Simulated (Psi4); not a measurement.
**Single-point calculation, with input and output: MoNH2SClO**

System: MoNH2SClO.
Method: TPSSh/def2-SVP, RKS, core potentials def2 (Psi4 1.11).

The geometry comes from this level: PBE0-D4/def2-TZVP.

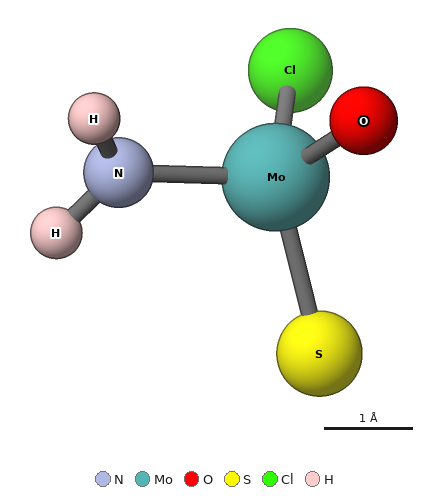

*The input geometry (ball-and-stick view, seen at a tilt). Sticks mark near contacts.*

Input (calc.inp):
```
memory 1600 MB

molecule {
  0 1
  N     -0.726200     0.693000     0.651800
  Mo     0.482700    -0.414900    -0.319200
  O      1.677900    -0.920100     0.726300
  S     -0.593600    -2.059200    -1.079200
  Cl     1.408100     0.744800    -2.023300
  H     -1.719100     0.749200     0.476900
  H     -0.468700     1.139200     1.521100
  symmetry c1
}

set {
  basis    def2-SVP
  scf_type df
  guess    sapgau
}

energy("tpssh")
```

Run on 1 thread of Intel Xeon (Granite Rapids), 12 GiB of memory available, shared host.

Launched with:
```bash
psi4 -i calc.inp -o calc.out -n 1
```

Log:
```
Psi4 1.11 release

   => Loading Basis Set <=

    Name: DEF2-SVP
    Role: ORBITAL
    Keyword: BASIS

    !!!  WARNING: ECP capability is in beta. Please check occupations closely.  !!!

         ---------------------------------------------------------
                                   SCF
                              RKS Reference
                        1 Threads,   1525 MiB Core
         ---------------------------------------------------------

  ==> Geometry <==

    Molecular point group: c1
    Full point group: C1

    Geometry (in Angstrom), charge = 0, multiplicity = 1:

       Center              X                  Y                   Z               Mass
    ------------   -----------------  -----------------  -----------------  -----------------
         N           -1.193455356398     1.117274447101     1.229622911613    14.003074004430
         MO           0.015444643602     0.009374447101     0.258622911613    97.905404820000
         O            1.210644643602    -0.495825552899     1.304122911613    15.994914619570
         S           -1.060855356398    -1.634925552899    -0.501377088387    31.972071174400
         CL           0.940844643602     1.169074447101    -1.445477088387    34.968852682000
         H           -2.186355356398     1.173474447101     1.054722911613     1.007825032230
         H           -0.935955356398     1.563474447101     2.098922911613     1.007825032230

  Running in c1 symmetry.

  Rotational constants: A =      0.08465  B =      0.05884  C =      0.04862 [cm^-1]
  Rotational constants: A =   2537.87968  B =   1764.09315  C =   1457.66240 [MHz]
  Nuclear repulsion =  330.811154122050482

  Charge       = 0
  Multiplicity = 1
  Electrons    = 64
  Nalpha       = 32
  Nbeta        = 32

  ==> Algorithm <==

  SCF Algorithm Type is DF.
  DIIS enabled.
  MOM disabled.
  Fractional occupation disabled.
  Guess Type is SAPGAU.
  Energy threshold   = 1.00e-06
  Density threshold  = 1.00e-06
  Integral threshold = 1.00e-12

  ==> Primary Basis <==

  Basis Set: DEF2-SVP
    Blend: DEF2-SVP
    Number of shells: 45
    Number of basis functions: 105
    Number of Cartesian functions: 114
    Spherical Harmonics?: true
    Max angular momentum: 3

  Core potential: DEF2-SVP
    Number of shells: 4
    Number of ECP primitives: 14
    Number of ECP core electrons: 28
    Max angular momentum: 3

  ==> DFT Potential <==

   => LibXC <=

    Version 7.1.2

   => Composite Functional: TPSSH <=

    TPSSh Hyb-GGA Exchange-Correlation Functional

    Deriv               =              1
    GGA                 =           TRUE
    Meta                =           TRUE

    Exchange Hybrid     =           TRUE
    MP2 Hybrid          =          FALSE

   => Exchange Functionals <=

    0.9000   Tao, Perdew, Staroverov & Scuseria

   => Exact (HF) Exchange <=

    0.1000               HF

   => Correlation Functionals <=

    1.0000   Tao, Perdew, Staroverov & Scuseria

   => LibXC Density Thresholds  <==

    XC_HYB_MGGA_XC_TPSSH:  1.00E-15

   => Molecular Quadrature <=

    Radial Scheme          =       TREUTLER
    Pruning Scheme         =           NONE
    Nuclear Scheme         =       TREUTLER

    Blocking Scheme        =         OCTREE
    BS radius alpha        =              1
    Pruning alpha          =              1
    Radial Points          =             75
    Spherical Points       =            302
    Total Points           =         151603
    Total Blocks           =           1203
    Max Points             =            256
    Max Functions          =            101
    Weights Tolerance      =       1.00E-15

   => Loading Basis Set <=

    Name: (DEF2-SVP AUX)
    Role: JKFIT
    Keyword: DF_BASIS_SCF

   => Loading Basis Set <=

    Name: SAP_HELFEM_LARGE
    Role: ORBITAL
    Keyword: SAPGAU_BASIS

  ==> Integral Setup <==

  DFHelper Memory: AOs need 0.063 GiB; user supplied 0.280 GiB.
  SCF_SUBTYPE=INCORE selected. In-core MEM_DF algorithm will be used.
  Using in-core AOs.

  ==> MemDFJK: Density-Fitted J/K Matrices <==

    J tasked:                   Yes
    K tasked:                   Yes
    wK tasked:                   No
    Memory [MiB]:               286
    Algorithm:                 Core
    Schwarz Cutoff:           1E-12
    Mask sparsity (%):       2.8844
    Fitting Condition:        1E-10

   => Auxiliary Basis Set <=

  Basis Set: (DEF2-SVP AUX)
    Blend: DEF2-UNIVERSAL-JKFIT
    Number of shells: 187
    Number of basis functions: 701
    Number of Cartesian functions: 920
    Spherical Harmonics?: true
    Max angular momentum: 6

  Cached 100.0% of DFT collocation blocks in 0.838 [GiB].

  Minimum eigenvalue in the overlap matrix is 8.5465148224E-03.
  Reciprocal condition number of the overlap matrix is 1.7295421714E-03.
    Using symmetric orthogonalization.

  ==> Pre-Iterations <==

   -------------------------------------------------------
    Irrep   Nso     Nmo     Nalpha   Nbeta   Ndocc  Nsocc
   -------------------------------------------------------
     A        105     105      32      32      32       0
   -------------------------------------------------------
    Total     105     105      32      32      32       0
   -------------------------------------------------------

  ==> Iterations <==

                           Total Energy        Delta E     RMS |[F,P]|

   @DF-RKS iter   1:  -954.56715264948662   -9.54567e+02   5.27889e-02 ADIIS/DIIS
   @DF-RKS iter   2:  -959.33530570528137   -4.76815e+00   6.82562e-02 ADIIS/DIIS
   @DF-RKS iter   3: -1050.48617009908935   -9.11509e+01   3.32556e-02 ADIIS/DIIS
   @DF-RKS iter   4: -1038.77830553456943    1.17079e+01   4.46623e-02 ADIIS/DIIS
   @DF-RKS iter   5: -1055.62557997165550   -1.68473e+01   1.90737e-02 ADIIS/DIIS
   @DF-RKS iter   6: -1055.74835087580891   -1.22771e-01   1.78233e-02 ADIIS/DIIS
   @DF-RKS iter   7: -1057.23134334682209   -1.48299e+00   7.84225e-03 ADIIS/DIIS
   @DF-RKS iter   8: -1054.81352221198654    2.41782e+00   2.10566e-02 ADIIS/DIIS
   @DF-RKS iter   9: -1056.99405996447513   -2.18054e+00   9.99732e-03 ADIIS/DIIS
   @DF-RKS iter  10: -1057.46161545132463   -4.67555e-01   5.20014e-03 ADIIS/DIIS
   @DF-RKS iter  11: -1057.54994986163001   -8.83344e-02   3.03921e-03 ADIIS/DIIS
   @DF-RKS iter  12: -1057.59674260490442   -4.67927e-02   6.87111e-04 ADIIS/DIIS
   @DF-RKS iter  13: -1057.59905089292079   -2.30829e-03   1.83716e-04 ADIIS/DIIS
   @DF-RKS iter  14: -1057.59924893258062   -1.98040e-04   5.85933e-05 DIIS
   @DF-RKS iter  15: -1057.59926766332183   -1.87307e-05   7.84526e-06 DIIS
   @DF-RKS iter  16: -1057.59926804136353   -3.78042e-07   1.85064e-06 DIIS
   @DF-RKS iter  17: -1057.59926805899545   -1.76319e-08   9.84880e-07 DIIS
  Energy and wave function converged.

  ==> Post-Iterations <==

   Electrons on quadrature grid:
      Ntotal   =   64.0000174406 ; deviation = 1.744e-05

    Orbital Energies [Eh]
    ---------------------

    Doubly Occupied:

       1A   -101.360548     2A    -88.697994     3A    -19.107613
       4A    -14.307243     5A     -9.387338     6A     -7.868117
       7A     -7.138996     8A     -7.134732     9A     -7.134217
      10A     -5.821329    11A     -5.820800    12A     -5.817673
      13A     -2.634222    14A     -1.659168    15A     -1.639910
      16A     -1.637954    17A     -0.901464    18A     -0.852660
      19A     -0.793473    20A     -0.661944    21A     -0.526756
      22A     -0.452707    23A     -0.407296    24A     -0.402935
      25A     -0.390270    26A     -0.375221    27A     -0.356732
      28A     -0.327141    29A     -0.317197    30A     -0.304414
      31A     -0.277854    32A     -0.264300

    Virtual:

      33A     -0.124918    34A     -0.115178    35A     -0.076187
      36A     -0.058790    37A     -0.033425    38A     -0.006105
      39A      0.047182    40A      0.052821    41A      0.062950
      42A      0.122244    43A      0.130334    44A      0.188475
      45A      0.267923    46A      0.269711    47A      0.287706
      48A      0.308636    49A      0.324863    50A      0.327193
      51A      0.382255    52A      0.392037    53A      0.513029
      54A      0.565993    55A      0.586128    56A      0.624935
      57A      0.632177    58A      0.648248    59A      0.683643
      60A      0.688700    61A      0.696111    62A      0.734088
      63A      0.741325    64A      0.752362    65A      0.773747
      66A      0.781396    67A      0.811840    68A      0.820432
      69A      0.840606    70A      0.862634    71A      0.951581
      72A      0.965459    73A      0.983581    74A      1.023242
      75A      1.094589    76A      1.103122    77A      1.159154
      78A      1.175289    79A      1.216384    80A      1.284221
      81A      1.304044    82A      1.317171    83A      1.362093
      84A      1.374436    85A      1.420613    86A      1.491952
      87A      1.531576    88A      1.578184    89A      1.667000
      90A      1.702720    91A      1.748243    92A      1.874655
      93A      2.099479    94A      2.145291    95A      2.440361
      96A      2.537696    97A      2.610816    98A      2.616714
      99A      2.713071   100A      2.799698   101A      2.812127
     102A      3.039304   103A      3.097224   104A      3.311329
     105A     39.375829

    Final Occupation by Irrep:
              A
    DOCC [    32 ]
    NA   [    32 ]
    NB   [    32 ]

  @DF-RKS Final Energy: -1057.59926805899545

   => Energetics <=

    Nuclear Repulsion Energy =            330.8111541220504819
    One-Electron Energy =               -2139.2304239742898062
    Two-Electron Energy =                 821.2988970927472110
    DFT Exchange-Correlation Energy =     -70.4788952995034208
    Empirical Dispersion Energy =           0.0000000000000000
    VV10 Nonlocal Energy =                  0.0000000000000000
    Total Energy =                      -1057.5992680589954489

Computation Completed

Properties will be evaluated at   0.000000,   0.000000,   0.000000 [a0]

Properties computed using the SCF density matrix

 Multipole Moments:

 ------------------------------------------------------------------------------------
     Multipole            Electronic (a.u.)      Nuclear  (a.u.)        Total (a.u.)
 ------------------------------------------------------------------------------------

 L = 1.  Multiply by 2.5417464519 to convert [e a0] to [Debye]
 Dipole X            :          3.8738996           -4.8271973           -0.9532977
 Dipole Y            :          0.1240390            0.8276332            0.9516722
 Dipole Z            :         13.5631812          -12.8131626            0.7500186
 Magnitude           :                                                    1.5417472

 ------------------------------------------------------------------------------------

	total time  =         12 seconds =       0.20 minutes

    Psi4 run time: 0:00:12.39
```

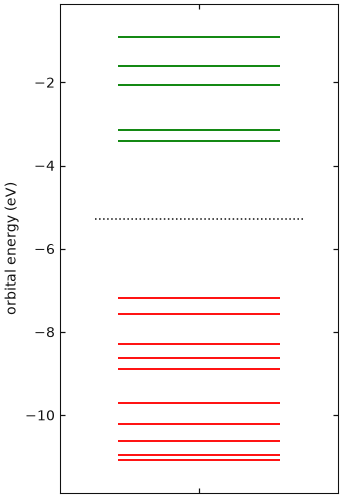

*Orbital energies near the frontier; the dotted line parts filled from empty levels, and levels within 0.02 eV of each other stand side by side.*

Highest filled −7.19 eV, lowest empty −3.40 eV, 3.79 eV apart.

Key numbers:

```json
{"quantity": "outcome", "value": "converged"}
{"quantity": "total energy", "value": "−1057.599268 hartree"}
{"quantity": "basis functions", "value": "105"}
{"quantity": "HOMO", "value": "−7.19 eV"}
{"quantity": "LUMO", "value": "−3.40 eV"}
{"quantity": "dipole moment", "value": "3.92 D"}
{"quantity": "wall time", "value": "14 s"}
{"quantity": "peak memory", "value": "1.2 GiB"}
```
